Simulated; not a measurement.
# States across oligofuran with one unit, thiolate ends, between Au electrodes

The density of states of oligofuran with one unit, thiolate ends, between Au electrodes, layer by layer along the current (PBE). Dotted lines bound the molecule, the dashed one is the Fermi level; the scale's end colour stands for higher values too. Spin–orbit coupling is left out.

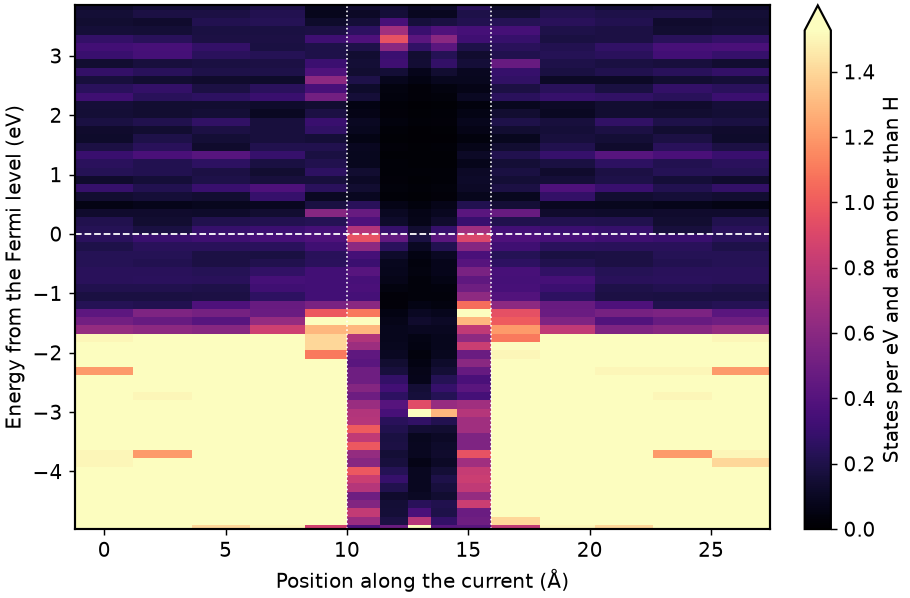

Within 0.15 eV of the Fermi level the electrodes' full layers have 0.24 to 0.33 states per eV and atom. In the molecule's layers it is about 0.82 (S), about 0.36 (C) and about 0.16 (C/O), counted for each atom other than hydrogen. How many electrons get through, the map alone doesn't tell. Semilocal functionals put a molecule's levels too close to the Fermi level, which as a rule makes such junctions conduct too well.

Values given without a source come from calculations.

The run (SCF, transmission and DOS, PBE, H2Au74C4S2O, 83 atoms, k-mesh 4×4×1, cutoff 420 eV) took 2.7 min on 1 × NVIDIA GB200 (shared by up to 2 runs) with 16 threads of Arm Neoverse V2, shared host.
